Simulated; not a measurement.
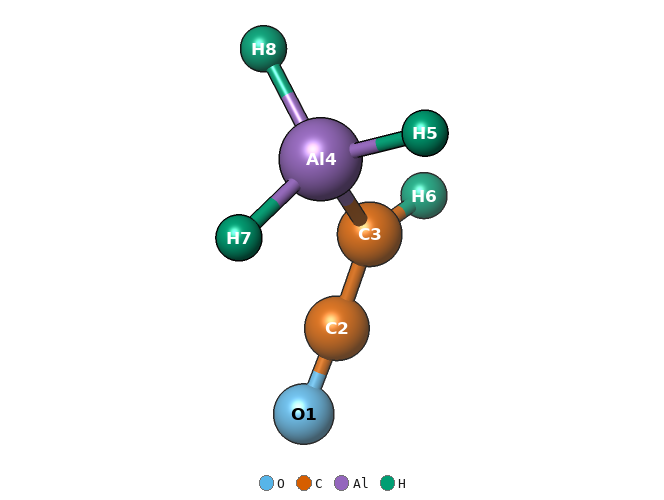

State: charge −1, singlet. Computed geometry: PBE0-D4/def2-TZVPD optimisation. No frequency run is at hand to confirm it as a minimum.

Estimate the angles O1–C2–C3, C2–C3–Al4, C2–C3–H6, Al4–C3–H6, C3–Al4–H7, C3–Al4–H5, H5–Al4–H8, H5–Al4–H7.

```tsv
angle	degrees
O1–C2–C3	176.3
C2–C3–Al4	120.6
C2–C3–H6	119.3
Al4–C3–H6	120.1
C3–Al4–H7	107.7
C3–Al4–H5	108.0
H5–Al4–H8	109.7
H5–Al4–H7	111.7
```

The PBE0-D4/def2-TZVPD run behind this (8 atoms in its input) took 27 s of wall time on 2 threads of Arm Neoverse V2. The host was shared, so the time is rough. The program was a development build.
